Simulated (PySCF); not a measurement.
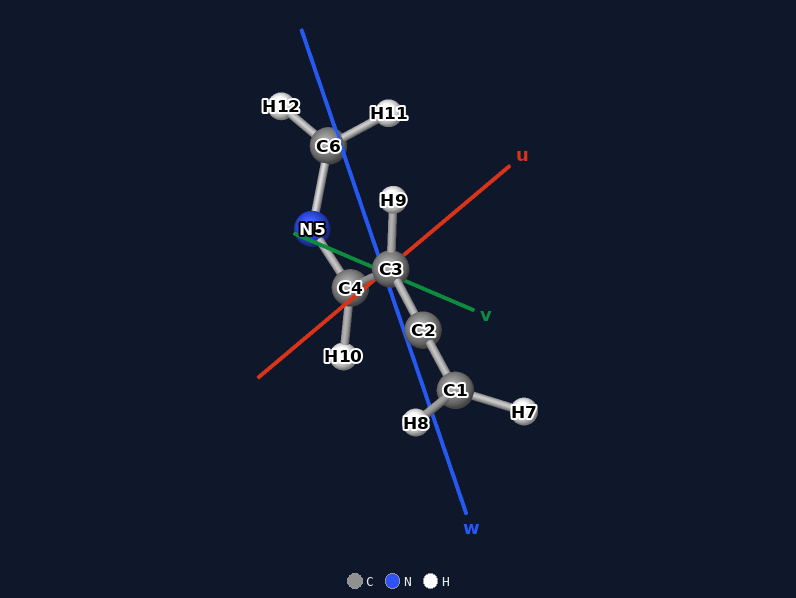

The lines u, v and w are the principal axes of the g tensor. State: neutral, doublet. Computed geometry: GFN2-xTB optimisation. No frequency run is at hand to confirm it as a minimum. Properties computed with UKS B3LYP, pcH-1 on C H N, non-relativistic, mean-field spin-orbit, GIAO (PySCF 2.14.0).

Along which axis does g lie farthest from the free-electron value?

Answer. Along w (nearly parallel to the C2–C3 bond): the shift is −641 ppm.

Give the principal values and shifts.

```json
{"axis": "u", "g": "2.00235", "shift (ppm)": "36"}
{"axis": "v", "g": "2.00257", "shift (ppm)": "252"}
{"axis": "w", "g": "2.00168", "shift (ppm)": "−641"}
```

Run time: the PySCF run behind this (12 atoms in its input) took 31 s of wall time on one thread of Arm Neoverse V2, with a peak memory of 0.71 GiB. The host was shared with other jobs.
